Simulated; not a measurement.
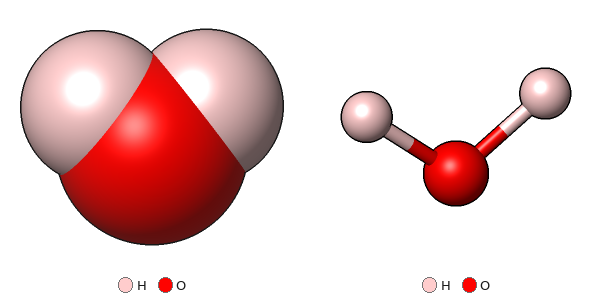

The same structure drawn twice, from different directions.

**Which formula does it have?**

H2O, 3 atoms: 2 hydrogen and 1 oxygen.

**What is the point group of this geometry?**

C2v.

**How many bonds of each kind are drawn?**

2 O–H. Sticks follow a distance rule.

More results for the same structure follow; atom numbers are the same in all pictures, views and colours differ. Computed geometry: PBE0-D4/def2-TZVP optimisation.

Geometry

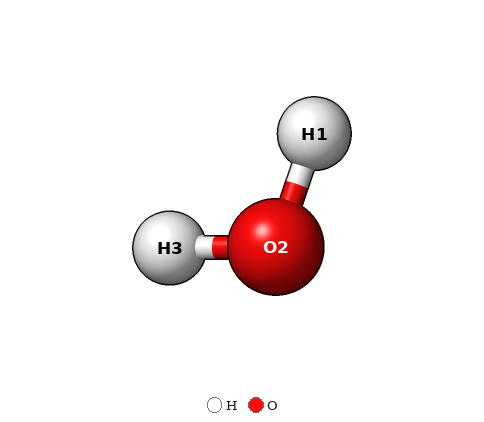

**What is the geometry at O2?**

O2 has 2 neighbours (H1 at 0.96, H3 at 0.96 Å); the arrangement is bent.

Electronic properties

Level of theory: RKS PBE0-D4/def2-TZVPP.

**Give the HOMO–LUMO gap at this level.**

9.75 eV.

**What is the HOMO energy (Kohn–Sham orbital)?**

−8.90 eV.

Charges

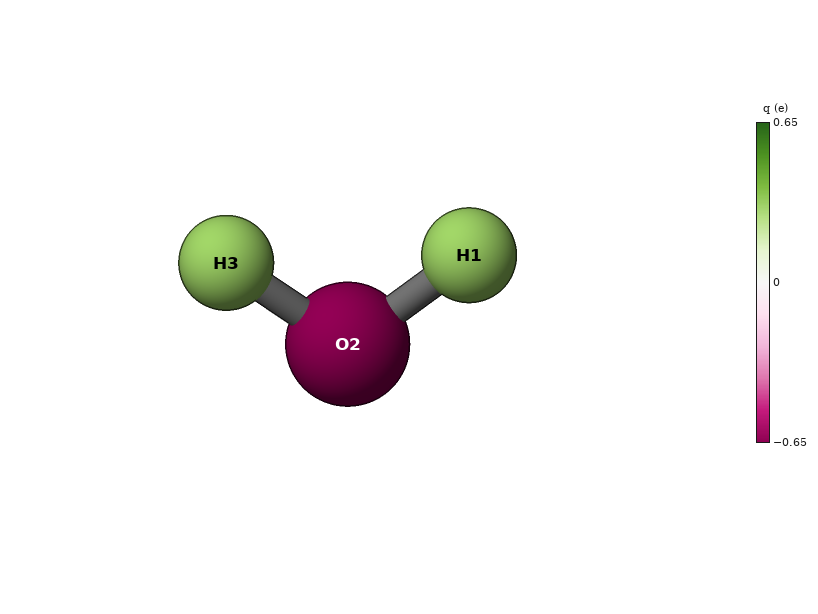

Atoms are coloured by their Mulliken charges. Level of theory: RKS PBE0-D4/def2-TZVP.

Give the Mulliken charges atom by atom.

```
atom  value (e)
  H1       0.32
  O2      −0.65
  H3       0.32
```

Vibrations

Harmonic vibrations computed with RKS PBE0-D4/def2-TZVP at a stationary point of the same level.

**List the wavenumbers.**

3 modes: 1623, 3852, 3960 cm⁻¹.

Dipole moment

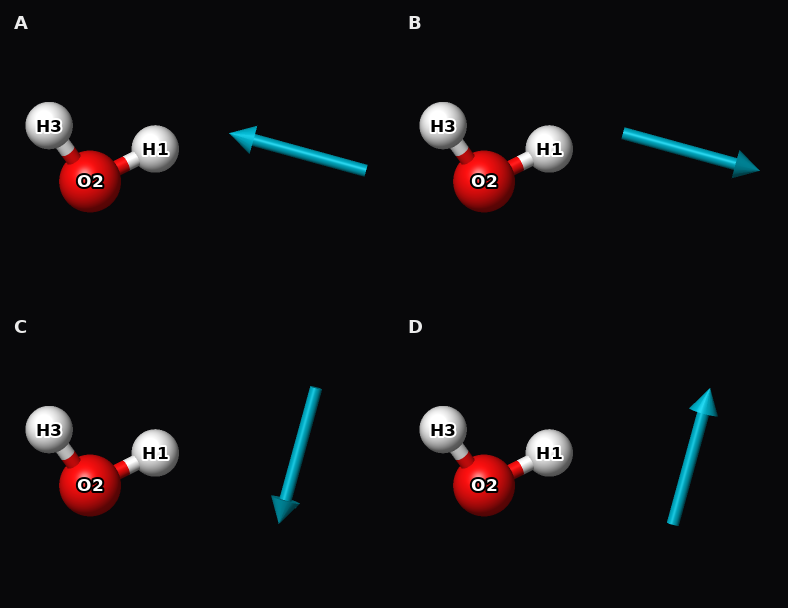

The same molecule four times, each with an arrow. Method: RKS PBE0-D4/def2-TZVP.

**Which arrow points along the dipole moment, from the negative to the positive end?**

D. The dipole moment is 2.07 D; it points from the side of O2 to the side of H1, H3 (the outermost atoms at the two ends).

Mulliken values depend strongly on the basis set and can even reverse the polarity of a bond.

Wall time of the runs with 3 atoms in the input: PBE0-D4/def2-TZVPP, 0.15 s; PBE0-D4/def2-TZVP relaxation, 0.97 s; PBE0-D4/def2-TZVP vibrational analysis, 1.7 s. They ran on 4 threads of Arm Neoverse V2. Launch command: `dft run in.yaml --threads 4 --pin off --events-out ev --progress --plain --max-ram 9574MiB`. Each time covers all that its run computed. The hosts were shared with other jobs. The program was a development build.
